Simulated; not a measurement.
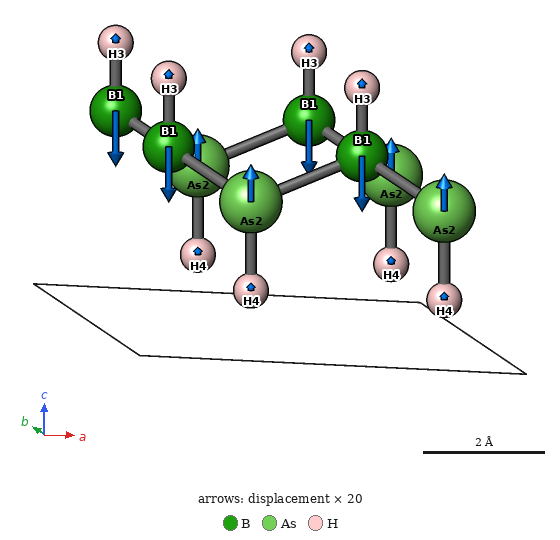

A relaxation of a slab of composition BAsH2 (coarse preliminary run). The starting structure is drawn; blue arrows show the displacements (the part carried along by the change of the cell is left out), 20 times their true length.

The picture is a ball-and-stick view of the 2 × 2 repeat of the cell, outlined in the plane, without the vacuum, seen from a free direction.

Level of theory: DFT PBE+D3(BJ), scalar-relativistic, plane waves, PAW.

Input file:
```yaml
crystal:
  lattice:
    - [3.31499, 0.0, 0.0]
    - [-1.657495, 2.8708655533, 0.0]
    - [0.0, 0.0, 32.0]
  atoms:
    - { symbol: B, position: [0.3333333333, 0.6666666667, 0.5105729167] }
    - { symbol: As, position: [0.6666666667, 0.3333333333, 0.4894270833] }
    - { symbol: H, position: [0.3333333333, 0.6666666667, 0.5465104167] }
    - { symbol: H, position: [0.6666666667, 0.3333333333, 0.4425520833] }
  periodic: [true, true, false]
basis:
  ecutwfc: 420
kpoints:
  mp_grid: { grid: [9, 9, 1] }
hamiltonian:
  xc: pbe
  dispersion: d3bj
scf:
  occupations: { method: gaussian, width: 0.1 }
output:
  forces: true
  stress: true
  eigenvalues: true
relax:
  adjacent_minimum: "off"
  f_tol: 0.05
  max_steps: 80
  cell: { stress_2d_tol: 0.02 }
```

### Atoms of which element are displaced furthest, and by how much?

Boron: up to 0.048 Å, against 0.032 Å for arsenic.

### What did the optimiser do to the structure, and how much energy did it gain?

The atom that moves furthest relative to the cell and the layer's centre is B1 (0.048 Å along the normal (−c)). Largest moves by element: B 0.048 Å, As 0.032 Å, H 0.008 Å. In the plane the drawn cell goes a 6.630 → 6.798 Å (+2.5 %), b 6.630 → 6.798 Å (+2.5 %). Near-neighbour distances that change, for instance: B1–H3 1.150 → 1.206 Å, As2–H4 1.500 → 1.525 Å, B1–As2 2.030 → 2.051 Å. Bond angles that change, for instance: As2–B1–H3 109.5° → 106.9°, B1–As2–H4 109.5° → 106.9°, B1–As2–B1 109.5° → 111.9°. Over 3 accepted moves (5 points after the start) the energy falls by 0.100 eV per cell of the calculation. The largest force component goes from 1.9 to 0.0031 eV/Å. At 2 points the geometry stayed and the basis and grid were re-selected for the new cell (energy shift of 2.7 meV per cell of the calculation at most each time).

The PBE+D3(BJ) cell relaxation behind this (4 atoms in its input) took 47 s of wall time on one thread (processor not recorded). The program was a development build.
